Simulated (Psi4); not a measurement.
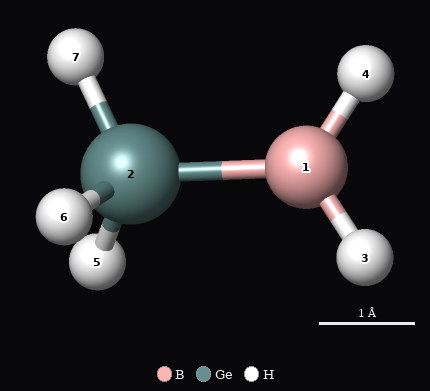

Fig. 1: The structure as given in the input (ball-and-stick view, seen at a tilt; atoms are numbered from 1 in the order of the input). Sticks mark near contacts. Bond lengths as drawn: B–Ge 1.87 Å, B–H 1.17 Å and Ge–H 1.40 to 1.41 Å.

# Run report: GeBH5, excited-state calculation

- system: GeBH5
- method: TDDFT (B3LYP)/STO-3G, RKS (Psi4 1.11)

The geometry was optimised with B3LYP/STO-3G.

### The program's output
```
Psi4 1.11 release

   => Loading Basis Set <=

    Name: STO-3G
    Role: ORBITAL
    Keyword: BASIS

         ---------------------------------------------------------
                                   SCF
                              RKS Reference
                        1 Threads,   1525 MiB Core
         ---------------------------------------------------------

  ==> Geometry <==

    Molecular point group: c1
    Full point group: C1

    Geometry (in Angstrom), charge = 0, multiplicity = 1:

       Center              X                  Y                   Z               Mass
    ------------   -----------------  -----------------  -----------------  -----------------
         B           -0.024615789376    -1.564542508247     0.352860751986    11.009305360000
         GE           0.005259210624     0.259764491753    -0.058445248014    73.921177761000
         H           -1.027141789376    -2.171417508247     0.402404751986     1.007825032230
         H            0.944863210624    -2.184228508247     0.577965751986     1.007825032230
         H           -0.580721789376     0.537024491753    -1.303653248014     1.007825032230
         H           -0.752689789376     1.025951491753     0.842037751986     1.007825032230
         H            1.298840210624     0.830453491753    -0.086547248014     1.007825032230

  Running in c1 symmetry.

  Rotational constants: A =      2.39379  B =      0.35049  C =      0.33562 [cm^-1]
  Rotational constants: A =  71764.15136  B =  10507.44707  C =  10061.57549 [MHz]
  Nuclear repulsion =  103.267520840131255

  Charge       = 0
  Multiplicity = 1
  Electrons    = 42
  Nalpha       = 21
  Nbeta        = 21

  ==> Algorithm <==

  SCF Algorithm Type is DF.
  DIIS enabled.
  MOM disabled.
  Fractional occupation disabled.
  Guess Type is SAD.
  Energy threshold   = 1.00e-06
  Density threshold  = 1.00e-06
  Integral threshold = 1.00e-12

  ==> Primary Basis <==

  Basis Set: STO-3G
    Blend: STO-3G
    Number of shells: 16
    Number of basis functions: 28
    Number of Cartesian functions: 29
    Spherical Harmonics?: true
    Max angular momentum: 2

  ==> DFT Potential <==

   => LibXC <=

    Version 7.1.2

   => Composite Functional: B3LYP <=

    B3LYP Hyb-GGA Exchange-Correlation Functional

    Deriv               =              1
    GGA                 =           TRUE
    Meta                =          FALSE

    Exchange Hybrid     =           TRUE
    MP2 Hybrid          =          FALSE

   => Exchange Functionals <=

    0.0800   Slater exchange
    0.7200         Becke 88

   => Exact (HF) Exchange <=

    0.2000               HF

   => Correlation Functionals <=

    0.1900   Vosko, Wilk & Nusair (VWN5_RPA)
    0.8100   Lee, Yang & Parr

   => LibXC Density Thresholds  <==

    XC_HYB_GGA_XC_B3LYP:  1.00E-15

   => Molecular Quadrature <=

    Radial Scheme          =       TREUTLER
    Pruning Scheme         =           NONE
    Nuclear Scheme         =       TREUTLER

    Blocking Scheme        =         OCTREE
    BS radius alpha        =              1
    Pruning alpha          =              1
    Radial Points          =             75
    Spherical Points       =            302
    Total Points           =         149581
    Total Blocks           =           1181
    Max Points             =            256
    Max Functions          =             28
    Weights Tolerance      =       1.00E-15

   => Loading Basis Set <=

    Name: (STO-3G AUX)
    Role: JKFIT
    Keyword: DF_BASIS_SCF

  ==> Integral Setup <==

  DFHelper Memory: AOs need 0.004 GiB; user supplied 1.030 GiB.
  SCF_SUBTYPE=INCORE selected. In-core MEM_DF algorithm will be used.
  Using in-core AOs.

  ==> MemDFJK: Density-Fitted J/K Matrices <==

    J tasked:                   Yes
    K tasked:                   Yes
    wK tasked:                   No
    Memory [MiB]:              1054
    Algorithm:                 Core
    Schwarz Cutoff:           1E-12
    Mask sparsity (%):       0.2551
    Fitting Condition:        1E-10

   => Auxiliary Basis Set <=

  Basis Set: (STO-3G AUX)
    Blend: DEF2-UNIVERSAL-JKFIT
    Number of shells: 115
    Number of basis functions: 431
    Number of Cartesian functions: 560
    Spherical Harmonics?: true
    Max angular momentum: 5

  Cached 100.0% of DFT collocation blocks in 0.088 [GiB].

  Minimum eigenvalue in the overlap matrix is 1.9750195625E-01.
  Reciprocal condition number of the overlap matrix is 9.0716736550E-02.
    Using symmetric orthogonalization.

  ==> Pre-Iterations <==

  SCF Guess: Superposition of Atomic Densities via on-the-fly atomic UHF (no occupation information).

   -------------------------
    Irrep   Nso     Nmo
   -------------------------
     A         28      28
   -------------------------
    Total      28      28
   -------------------------

  ==> Iterations <==

                           Total Energy        Delta E     RMS |[F,P]|

   @DF-RKS iter SAD: -2078.03651852274152   -2.07804e+03   0.00000e+00
   @DF-RKS iter   1: -2080.20285280630424   -2.16633e+00   2.39650e-02 ADIIS/DIIS
   @DF-RKS iter   2: -2075.18353868696704    5.01931e+00   1.18364e-01 ADIIS
   @DF-RKS iter   3: -2080.48756409534008   -5.30403e+00   1.50914e-02 ADIIS/DIIS
   @DF-RKS iter   4: -2080.58902288581567   -1.01459e-01   2.84838e-03 ADIIS/DIIS
   @DF-RKS iter   5: -2080.59363554278298   -4.61266e-03   3.03870e-04 ADIIS/DIIS
   @DF-RKS iter   6: -2080.59368887744267   -5.33347e-05   1.19753e-04 ADIIS/DIIS
   @DF-RKS iter   7: -2080.59369778393966   -8.90650e-06   9.51724e-06 DIIS
   @DF-RKS iter   8: -2080.59369786141951   -7.74799e-08   2.06522e-06 DIIS
   @DF-RKS iter   9: -2080.59369786446723   -3.04772e-09   1.25406e-07 DIIS
  Energy and wave function converged.

  ==> Post-Iterations <==

   Electrons on quadrature grid:
      Ntotal   =   42.0000026193 ; deviation = 2.619e-06

    Orbital Energies [Eh]
    ---------------------

    Doubly Occupied:

       1A   -394.285789     2A    -48.130190     3A    -43.781092
       4A    -43.780815     5A    -43.777583     6A     -6.547088
       7A     -5.619471     8A     -3.845874     9A     -3.845144
      10A     -3.839882    11A     -0.550663    12A     -0.447553
      13A     -0.379492    14A     -0.374912    15A     -0.330683
      16A     -0.327029    17A     -0.298095    18A     -0.295759
      19A     -0.265724    20A     -0.244443    21A     -0.242952

    Virtual:

      22A      0.024026    23A      0.318572    24A      0.367402
      25A      0.390999    26A      0.422063    27A      0.530180
      28A      0.571401

    Final Occupation by Irrep:
              A
    DOCC [    21 ]
    NA   [    21 ]
    NB   [    21 ]

  @DF-RKS Final Energy: -2080.59369786446723

   => Energetics <=

    Nuclear Repulsion Energy =            103.2675208401312545
    One-Electron Energy =               -3116.8726948498515412
    Two-Electron Energy =                1001.8488375558162033
    DFT Exchange-Correlation Energy =     -68.8373614105629343
    Empirical Dispersion Energy =           0.0000000000000000
    VV10 Nonlocal Energy =                  0.0000000000000000
    Total Energy =                      -2080.5936978644672308

Computation Completed

Properties will be evaluated at   0.000000,   0.000000,   0.000000 [a0]

Properties computed using the SCF density matrix

 Multipole Moments:

 ------------------------------------------------------------------------------------
     Multipole            Electronic (a.u.)      Nuclear  (a.u.)        Total (a.u.)
 ------------------------------------------------------------------------------------

 L = 1.  Multiply by 2.5417464519 to convert [e a0] to [Debye]
 Dipole X            :          0.1053228           -0.1353689           -0.0300461
 Dipole Y            :          2.9612168           -2.7825562            0.1786605
 Dipole Z            :         -0.6580214            0.6165488           -0.0414725
 Magnitude           :                                                    0.1858557

 ------------------------------------------------------------------------------------

	total time  =          7 seconds =       0.12 minutes

******************************************************************************************
**********                               WARNING                                **********
**********       The names of excited state variables changed between 1.5       **********
**********     and 1.6. For a quick solution, remove the symmetry specifier     **********
**********   from the variable name. For full details, see 'Notes on Psivars'   **********
**********                        in the documentation.                         **********
******************************************************************************************

         ---------------------------------------------------------
                         TDSCF excitation energies
         ---------------------------------------------------------

  ==> Options <==

     Residual threshold  : 1.0000e-04
     Initial guess       : denominators
     Reference           : RHF
     Solver type         : RPA (Hamiltonian)

  ==> Requested Excitations <==

      6 singlet states with A symmetry

  ==> Seeking the lowest 6 singlet states with A symmetry

                        Generalized Hamiltonian Solver

  ==> Options <==

    Max number of iterations        = 60
    Eigenvector tolerance           = 1.0000e-04
    Max number of expansion vectors = 1200

  => Iterations <=
                              Max[D[value]]     Max[|R|]   # vectors
  HamiltonianSolver iter   1:   2.88175e-01  5.11448e-02     24
  HamiltonianSolver iter   2:   1.15332e-03  1.27177e-02     36
  HamiltonianSolver iter   3:   3.57783e-05  2.43506e-03     48
  HamiltonianSolver iter   4:   6.67695e-07  2.96034e-04     60
  HamiltonianSolver iter   5:   5.75611e-09  7.77245e-05     64      Converged

******************************************************************************************
**********                               WARNING                                **********
**********  Length-gauge rotatory strengths are **NOT** gauge-origin invariant  **********
******************************************************************************************

                                    Excitation Energy         Total Energy        Oscillator Strength             Rotatory Strength
     #   Sym: GS->ES (Trans)        au              eV              au          au (length)    au (velocity)    au (length)    au (velocity)
    ---- -------------------- --------------- --------------- --------------- --------------- --------------- --------------- ---------------
     1        A->A (1 A)       0.20702         5.63342        -2080.38667      0.0015          0.0059         -0.0004         -0.0011
     2        A->A (1 A)       0.21066         5.73228        -2080.38304      0.0044          0.0243          0.0002          0.0010
     3        A->A (1 A)       0.25278         6.87857        -2080.34092      0.0178          0.0359          0.0011          0.0010
     4        A->A (1 A)       0.25683         6.98874        -2080.33687      0.0003          0.0073         -0.0007         -0.0008
     5        A->A (1 A)       0.28292         7.69877        -2080.31077      0.0001          0.0012         -0.0000         -0.0002
     6        A->A (1 A)       0.28797         7.83595        -2080.30573      0.0002          0.0061          0.0019          0.0039

Contributing excitations and de-excitations
Only contributions with abs(coeff) > 1.00e-01 will be printed:

Excited State    1 (1 A):   0.20702 au   220.09 nm f = 0.0015
  Sums of squares: Xssq =  1.000740e+00; Yssq =  7.399451e-04; Xssq - Yssq =  1.000000e+00
     20a  ->  22a     0.779932 (60.829%)
     21a  ->  22a     0.620658 (38.522%)

Excited State    2 (1 A):   0.21066 au   216.29 nm f = 0.0044
  Sums of squares: Xssq =  1.000635e+00; Yssq =  6.348284e-04; Xssq - Yssq =  1.000000e+00
     20a  ->  22a     0.620038 (38.445%)
     21a  ->  22a    -0.775675 (60.167%)

Excited State    3 (1 A):   0.25278 au   180.25 nm f = 0.0178
  Sums of squares: Xssq =  1.001314e+00; Yssq =  1.313824e-03; Xssq - Yssq =  1.000000e+00
     17a  ->  22a     0.717384 (51.464%)
     19a  ->  22a    -0.693836 (48.141%)

Excited State    4 (1 A):   0.25683 au   177.41 nm f = 0.0003
  Sums of squares: Xssq =  1.000073e+00; Yssq =  7.318697e-05; Xssq - Yssq =  1.000000e+00
     18a  ->  22a     0.995280 (99.058%)

Excited State    5 (1 A):   0.28292 au   161.04 nm f = 0.0001
  Sums of squares: Xssq =  1.000175e+00; Yssq =  1.747990e-04; Xssq - Yssq =  1.000000e+00
     16a  ->  22a    -0.994680 (98.939%)

Excited State    6 (1 A):   0.28797 au   158.22 nm f = 0.0002
  Sums of squares: Xssq =  1.000262e+00; Yssq =  2.622135e-04; Xssq - Yssq =  1.000000e+00
     15a  ->  22a    -0.995354 (99.073%)

******************************************************************************************
**********                               WARNING                                **********
**********       The names of excited state variables changed between 1.5       **********
**********     and 1.6. For a quick solution, remove the symmetry specifier     **********
**********   from the variable name. For full details, see 'Notes on Psivars'   **********
**********                        in the documentation.                         **********
******************************************************************************************

    Psi4 run time: 0:00:21.77
```

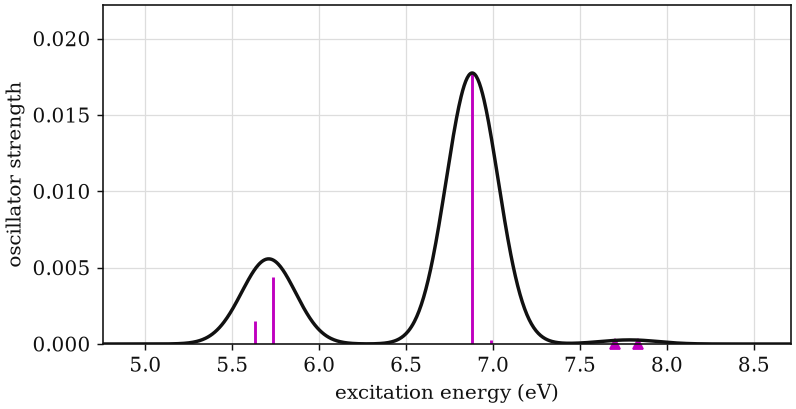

Fig. 2: Computed excitations as sticks (degenerate states added up, dark ones marked on the axis), with a Gaussian envelope of 0.35 eV full width at half maximum, scaled to the tallest. Of the 6 states the lowest lies at 5.63 eV (f = 0.001); the strongest line is at 6.88 eV, or 180 nm (f = 0.018).

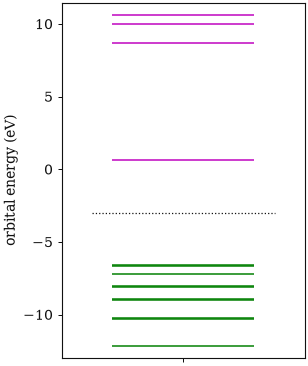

Fig. 3: Orbital energies near the frontier; the dotted line parts filled from empty levels, and levels within 0.02 eV of each other stand side by side. Highest filled −6.61 eV, lowest empty 0.65 eV, 7.26 eV apart.

This output came from the following input.

### Input (bgeh5.inp)
```python
memory 1600 mb

molecule system {
  0 1
  B      0.016534    -1.063831     0.233521
  Ge     0.046409     0.760476    -0.177785
  H     -0.985992    -1.670706     0.283065
  H      0.986013    -1.683517     0.458626
  H     -0.539572     1.037736    -1.422993
  H     -0.711540     1.526663     0.722698
  H      1.339990     1.331165    -0.205887
  symmetry c1
}

set basis STO-3G
set reference rks
set save_jk true

from psi4.driver.procrouting.response.scf_response import tdscf_excitations
e_tot, wfn = energy("b3lyp", return_wfn=True)
states = tdscf_excitations(wfn, states=6, tda=False)
```

Run as:
```bash
psi4 -i bgeh5.inp -o bgeh5.out -n 1
```

### Results in brief

```json
{"quantity": "outcome", "value": "converged"}
{"quantity": "total energy", "value": "−2080.593698 hartree"}
{"quantity": "basis functions", "value": "28"}
{"quantity": "HOMO", "value": "−6.61 eV"}
{"quantity": "LUMO", "value": "0.65 eV"}
{"quantity": "dipole moment", "value": "0.47 D"}
{"quantity": "lowest excitation", "value": "5.63 eV"}
{"quantity": "hardware", "value": "1 thread of Intel Xeon @ 2.50GHz (Skylake/Cascade Lake), 189 GiB of memory available, shared host"}
{"quantity": "wall time", "value": "26 s"}
{"quantity": "peak memory", "value": "0.31 GiB"}
```
